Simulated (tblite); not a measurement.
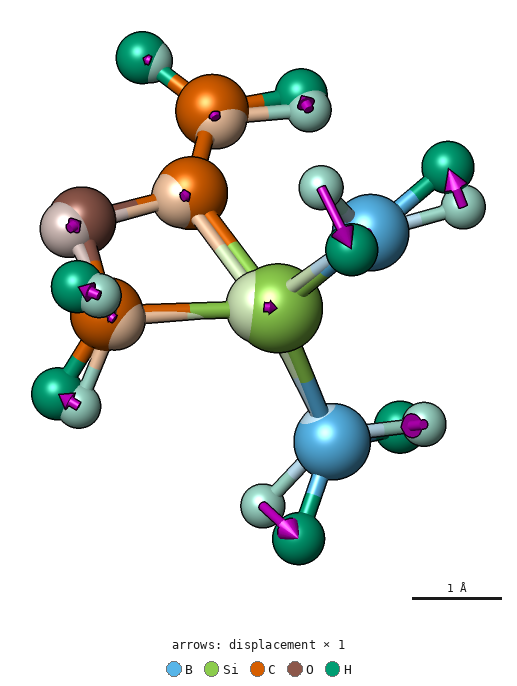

This is a relaxation of C$_{3}$H$_{8}$B$_{2}$OSi. The starting structure is drawn faded, the final one solid; purple arrows show the displacements, at their true length. The two geometries are superimposed by the best rigid fit.

A ball-and-stick model, seen from a free direction.

These are results of tblite, GFN2-xTB geometry optimisation, gas phase, not measurements. 

Which element moves most?

Hydrogen: up to 0.82 Å, against 0.20 Å for oxygen.

What happened in the run?

The largest moves after the best rigid fit, 0.82 Å, are those of H atoms. By element the largest moves are H 0.82 Å, O 0.20 Å, Si 0.16 Å, C 0.12 Å, B 0.09 Å. Among the contacts that change: C–Si 1.736 → 1.968 Å, C–Si 1.837 → 1.936 Å, C–O 1.439 → 1.370 Å, B–H 1.195 → 1.169 Å. Bond angles that change, for instance: C–O–C 95.4° → 103.4°, O–C–C 133.3° → 125.3°, B–Si–B 117.7° → 124.9°. Among other motions, torsion angles change about B–Si by about 40°, B–Si by about 40°. Over 67 geometry steps the energy falls by 27.7 kcal/mol. Cost: 0.73 s on 1 thread of Arm Neoverse N1 (shared host).
